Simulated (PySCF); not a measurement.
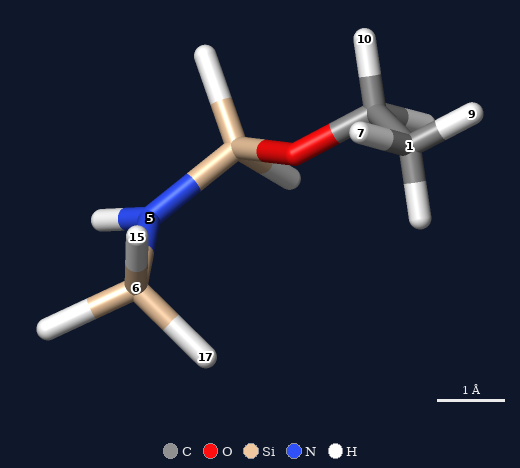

**Figure 1.** The structure as given in the input (stick view, seen at a tilt; atoms are numbered from 1 in the order of the input).

**NMR shielding calculation, with input and output: C₂H₁₁NOSi₂**

- system: C₂H₁₁NOSi₂
- method: GIAO BHandHLYP/IGLO-II NMR shielding, non-relativistic, gas phase (PySCF 2.14.0)

The geometry comes from this level: GFN2-xTB. It belongs to a series of runs on one base structure; here: BHandHLYP/IGLO-II; level_shift 0.2; guess huckel. Figures and captions count atoms from 1; the log counts them from 0 in places.

Input file:
```
{"job": {"kind": "nmr", "xc": "BHandHLYP", "basis": "IGLO-II", "pop": true, "scf": {"level_shift": 0.2, "guess": "huckel"}}, "charge": 0, "multiplicity": 1}
C     -2.326736     0.176786    -1.162370
C     -1.822896    -0.318499     0.185121
O     -0.443076    -0.123284     0.263749
Si     0.567235    -0.599348     1.429632
N      2.066155    -0.013217     0.822063
Si     2.409494     0.691354    -0.723749
H     -2.098846     1.233444    -1.274574
H     -1.833948    -0.369359    -1.962409
H     -3.401070     0.032478    -1.237191
H     -2.316865     0.227307     0.999363
H     -2.056128    -1.383765     0.309818
H      0.559323    -2.062527     1.569418
H      0.247485     0.021596     2.720941
H      2.844153    -0.155179     1.440808
H      1.597972     1.891863    -0.930273
H      3.834405     1.034185    -0.657200
H      2.166345    -0.271802    -1.803055
```

The first line tells a small driver script what to run in PySCF; the rest is the geometry in Å.

Hardware: 1 CPU thread, shared host.

Launched with:
```bash
OMP_NUM_THREADS=1 python <driver script> task.json out
```

What the program printed:
```
final grid: 127560 points
cycle   1  E = -791.3577331010  dE = -1.945e+00  |g| = 1.507e+00  |ddm| = 2.582e+00
cycle   2  E = -791.6152409613  dE = -2.575e-01  |g| = 9.983e-01  |ddm| = 1.182e+00
cycle   3  E = -791.7806171389  dE = -1.654e-01  |g| = 1.471e-01  |ddm| = 3.976e-01
cycle   4  E = -791.7864408471  dE = -5.824e-03  |g| = 4.049e-02  |ddm| = 1.152e-01
cycle   5  E = -791.7869483362  dE = -5.075e-04  |g| = 1.036e-02  |ddm| = 4.745e-02
cycle   6  E = -791.7869936634  dE = -4.533e-05  |g| = 3.293e-03  |ddm| = 1.764e-02
cycle   7  E = -791.7869996735  dE = -6.010e-06  |g| = 9.905e-04  |ddm| = 6.870e-03
cycle   8  E = -791.7870004189  dE = -7.454e-07  |g| = 3.240e-04  |ddm| = 2.641e-03
cycle   9  E = -791.7870005072  dE = -8.828e-08  |g| = 1.051e-04  |ddm| = 9.937e-04
cycle  10  E = -791.7870005173  dE = -1.012e-08  |g| = 3.638e-05  |ddm| = 3.548e-04
cycle  11  E = -791.7870005186  dE = -1.273e-09  |g| = 1.412e-05  |ddm| = 1.283e-04
cycle  12  E = -791.7870005188  dE = -1.892e-10  |g| = 4.789e-06  |ddm| = 5.032e-05
level shift removed, Fock matrix diagonalised once more
converged SCF energy = -791.7870005188

GIAO shielding tensors (ppm)
atom      isotropic    diamagn.    paramagn.     s11        s22        s33       span
  0 C      168.479     242.110     -73.632    150.823    167.067    187.545     36.721
  1 C      129.283     234.558    -105.275    102.775    115.115    169.959     67.184
  2 O      303.867     400.834     -96.968    283.921    299.263    328.417     44.496
  3 Si     391.795     882.603    -490.809    364.273    374.512    436.599     72.327
  4 N      265.343     321.210     -55.867    225.988    261.852    308.188     82.200
  5 Si     418.524     878.938    -460.414    379.845    410.632    465.096     85.251
  6 H       30.763      30.676       0.087     27.339     29.309     35.643      8.304
  7 H       30.819      30.757       0.062     27.386     29.394     35.677      8.292
  8 H       31.317      28.956       2.361     27.411     28.468     38.071     10.661
  9 H       28.404      29.618      -1.213     23.363     28.312     33.538     10.175
 10 H       28.450      29.762      -1.312     23.425     28.481     33.445     10.020
 11 H       26.991      31.036      -4.046     23.847     25.156     31.969      8.121
 12 H       27.026      30.882      -3.857     23.767     25.161     32.150      8.383
 13 H       33.287      30.475       2.812     24.746     29.724     45.392     20.646
 14 H       27.421      31.011      -3.590     24.239     26.211     31.814      7.575
 15 H       27.562      29.117      -1.555     24.322     25.807     32.558      8.236
 16 H       27.448      30.735      -3.287     24.515     25.611     32.219      7.704
```

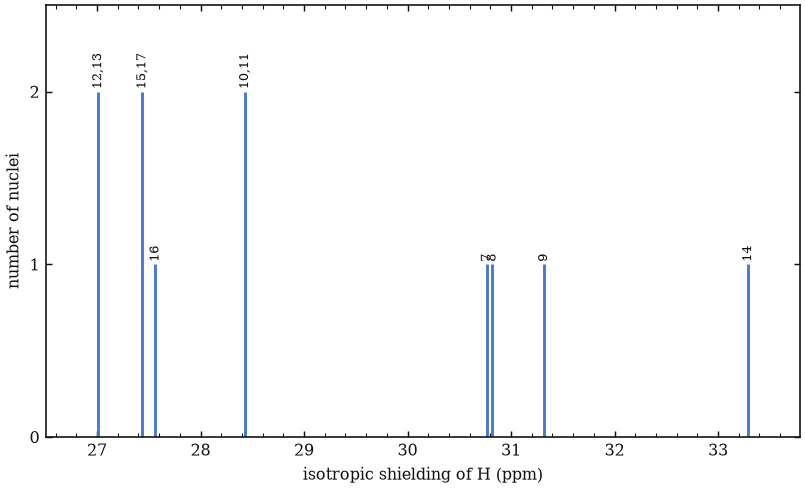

**Figure 2.** Isotropic shieldings of the hydrogen nuclei in this fixed geometry, labelled by atom number; shielding grows to the right, so chemical shift grows to the left. The least shielded is H12 (27.0 ppm), the most shielded H14 (33.3 ppm).

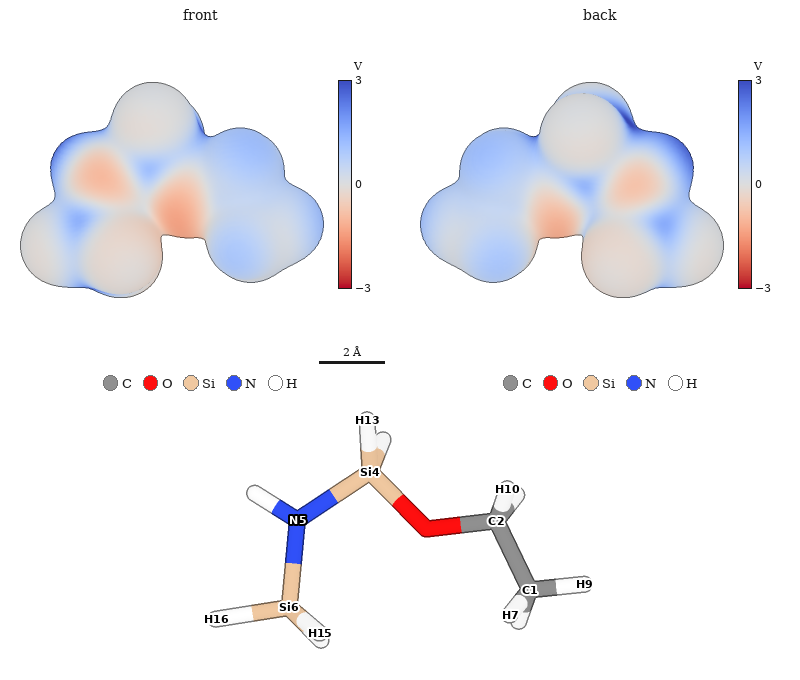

**Figure 3.** The electrostatic potential painted on the density surface at 0.004 e/bohr³, seen face on and from behind; the colour scale runs from red (negative) to blue (positive). The bare structure is drawn below in the same view. Its dipole moment is 1.21 D.

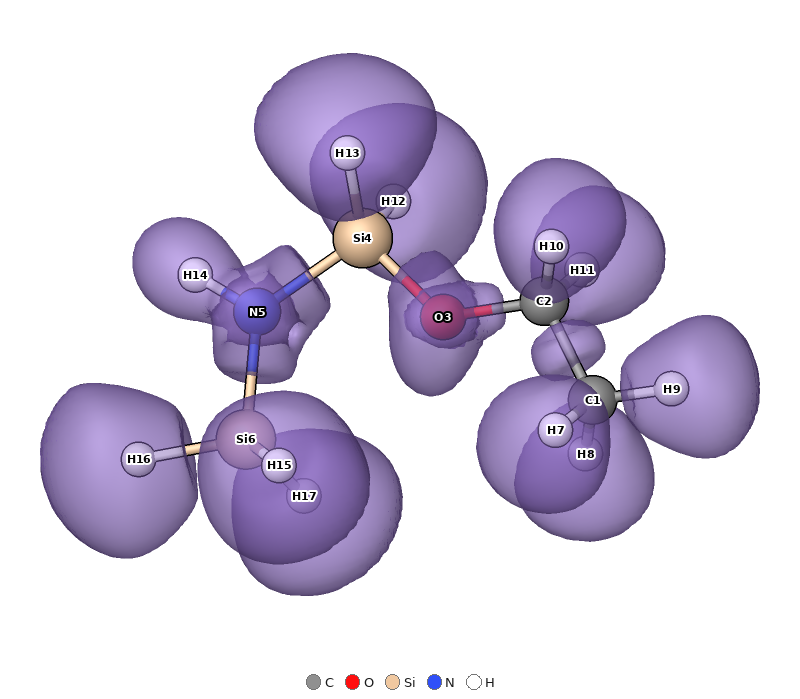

**Figure 4.** Isosurface of the electron localisation function at 0.75 (purple), seen at a tilt. Core shells and regions of very low density are left out. Values along the shortest contacts: C–C (1.52 Å): the ELF peaks at about 0.95 between the atoms, which marks a covalent bond.

Summary:

```tsv
quantity	value
outcome	converged
total energy	−791.787001 hartree
HOMO	−8.43 eV
LUMO	1.68 eV
dipole moment	1.21 D
isotropic shielding, C	129.3 to 168.5 ppm
isotropic shielding, O	303.9 ppm
isotropic shielding, Si	391.8 to 418.5 ppm
isotropic shielding, N	265.3 ppm
isotropic shielding, H	27.0 to 33.3 ppm
wall time	39 s
peak memory	0.81 GiB
```

Settings chosen away from the usual ones: BHandHLYP/IGLO-II; level_shift 0.2; guess huckel.

Hardware used: one thread of Arm Neoverse V2. The machine was shared with other jobs.
